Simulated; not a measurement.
**CH$_{5}$AlB (doublet): density, localisation and related maps**

Input

```
crystal:
  periodic: [false, false, false]
  atoms:
    - {symbol: C, position_ang: [-0.792052, 1.541085, -0.379422]}
    - {symbol: B, position_ang: [0.981525, -1.881253, 0.453916]}
    - {symbol: Al, position_ang: [0.093708, -0.147486, 0.025190]}
    - {symbol: H, position_ang: [-1.039771, 1.624738, -1.440830]}
    - {symbol: H, position_ang: [-0.175130, 2.399669, -0.101694]}
    - {symbol: H, position_ang: [-1.728410, 1.611847, 0.184027]}
    - {symbol: H, position_ang: [2.022629, -2.153972, -0.071405]}
    - {symbol: H, position_ang: [0.459866, -2.626860, 1.232697]}
basis:
  gaussian: {orbitals: def2-TZVPP}
magnetization: {spin_polarized: true, initial_magnetization: 1}
hamiltonian: {xc: pbe0, dispersion: d4}
output: {orbitals: {seedname: orbitals}}
```

Command:

```sh
dft run in.yaml --threads 2 --pin off --events-out ev --progress --plain --max-ram 4352MiB
```

Geometry: PBE0-D4/def2-TZVP.

These are results of UKS PBE0-D4/def2-TZVPP, not measurements.

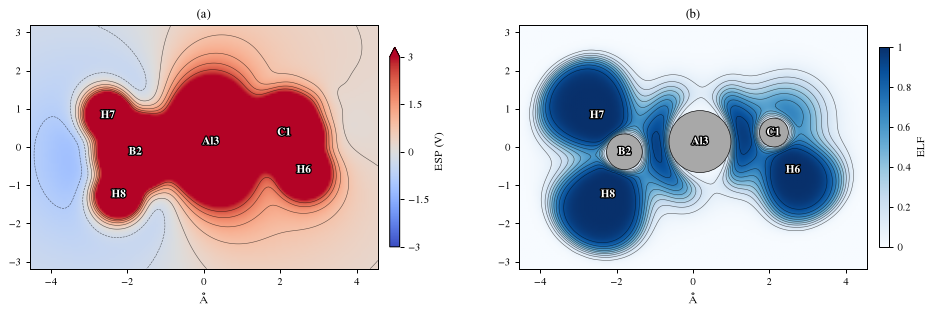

Figure 1. (a) electrostatic potential; (b) ELF on the plane of atoms H7, B2 and H8. Grey discs cover the atomic cores in the ELF map.

Interpret the plot.

Answer.
- Atoms in the plane: C, B, Al and H.
- C–Al (1.95 Å): the ELF peaks at about 0.95 between the atoms; a polar covalent bond.
- Al–B (1.99 Å): the ELF peaks at about 0.95 between the atoms, as expected for a shared electron pair.
- C–H (1.10 Å): the ELF climbs to about 1 towards the hydrogen, as it does in any bond to H: a covalent bond by its length.
- B–H (1.20 Å): the ELF climbs to about 1 towards the hydrogen: an ordinary covalent bond to hydrogen.
- In this plane, outside the dense part of the molecule, the potential is most negative (−1.1 V) near H8.

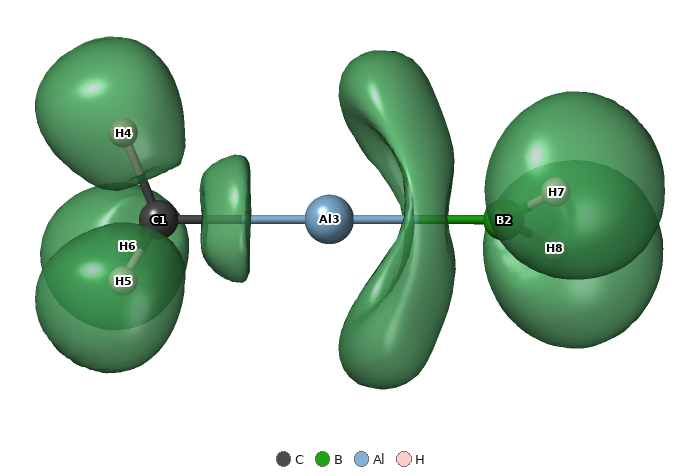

Figure 2. Isosurface of the ELF at 0.8 (green), seen from one side. Core shells and regions of very low density are left out.

Where are the electrons localised?

Answer. The ELF exceeds this value in one region between bonded Al–B atoms (shared pairs), one region between bonded Al–C atoms (shared pairs) and five regions around hydrogen nuclei.

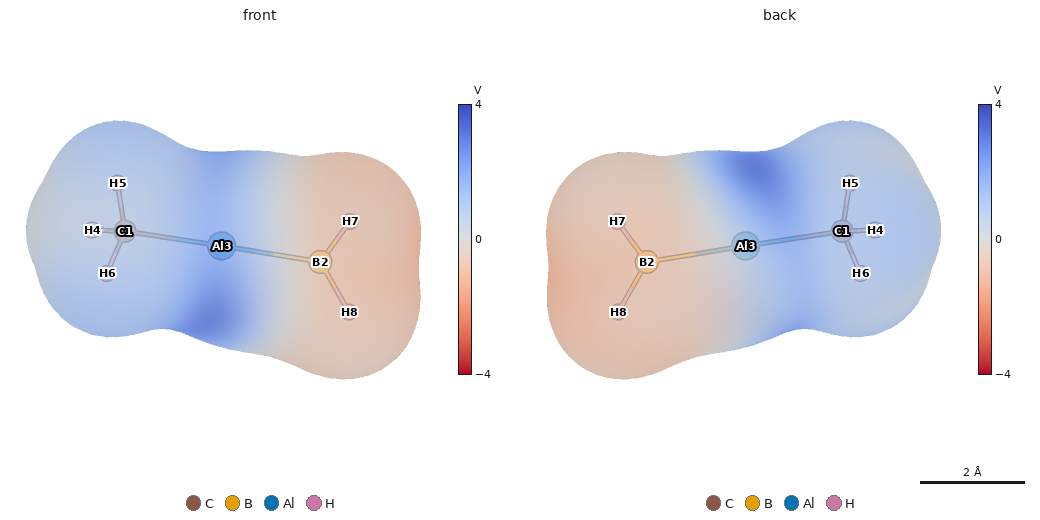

Figure 3. The electrostatic potential painted on the density surface at 0.002 e/bohr³, seen from the front and from behind; the colour scale runs from red (negative) to blue (positive).

Where is the surface potential most negative and most positive?

Answer. The most negative region (about −1.1 V) lies over H7, the most positive (about +3.1 V) over Al3.

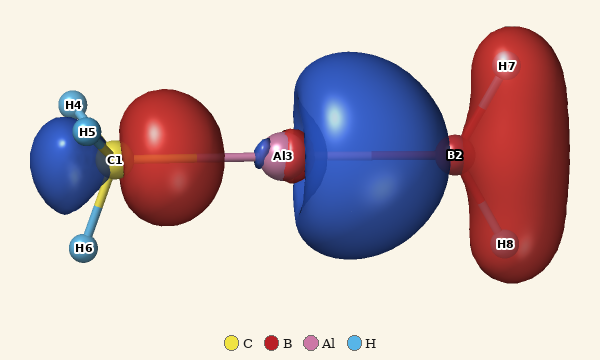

Figure 4. The HOMO (β) at ±0.15 Å⁻³ᐟ² (blue and red are the two phases), seen at a tilt.

Where does this orbital lie, and at what energy?

Answer. By Hirshfeld shares it lies mainly on B2 (about 35 %), Al3 (about 30 %), C1 (about 15 %), H8 (about 5 %) and H7 (about 5 %). Its energy is −7.35 eV.

A run of the PBE0-D4/def2-TZVPP calculation behind this (8 atoms in its input) took 3.5 s of wall time on 2 threads of Arm Neoverse V1. The host was shared, and the program was a development build.
